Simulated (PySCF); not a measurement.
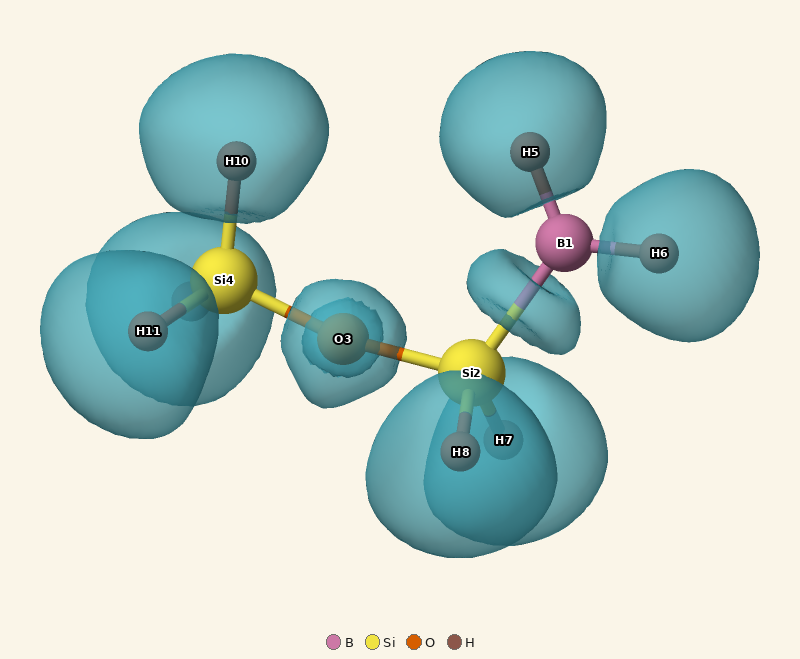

BH7OSi2. Isosurface of the electron localisation function at 0.8 (cyan), seen at a tilt. Only the valence region is drawn (cores and ρ < 0.01 e/Å³ removed).

Geometry: GFN2-xTB.

All numbers below come from PySCF 2.14.0, PBE0/pcSseg-1, SCF density, gas phase, non-relativistic.

Input

```
{"job": {"kind": "nmr", "xc": "PBE0", "basis": "pcSseg-1"}, "charge": 0, "multiplicity": 1}
B      2.224647    -0.119696     0.034372
Si     0.562737    -0.950808     0.638874
O     -0.758601    -0.163495     0.084125
Si    -1.837916     0.862046    -0.531441
H      2.249599     0.837825    -0.638035
H      3.259333    -0.572369     0.341613
H      0.331933    -2.333436     0.177227
H      0.356797    -0.965298     2.100401
H     -2.611321     0.101650    -1.511145
H     -1.114200     1.967790    -1.163472
H     -2.657583     1.338462     0.581239
```

Command:

```sh
OMP_NUM_THREADS=1 python probes_run.py task.json out
```

Describe the localisation domains.

The surface consists of one region between bonded B–Si atoms (shared pairs), seven regions around hydrogen nuclei and one region wrapped around O (its lone pairs, merged into a ring or cap).

Values along some short contacts:
Si–O (1.61 Å): the ELF peaks at about 0.85 between the atoms: a short, strongly polar bond. Si–B (1.95 Å): the ELF peaks at about 1 between the atoms: localised, covalent bonding.

The PBE0/pcSseg-1 NMR shielding run behind this (11 atoms in its input) took 23 s of wall time on one thread of Arm Neoverse N1, with a peak memory of 0.56 GiB. The host was shared, so the time is rough.
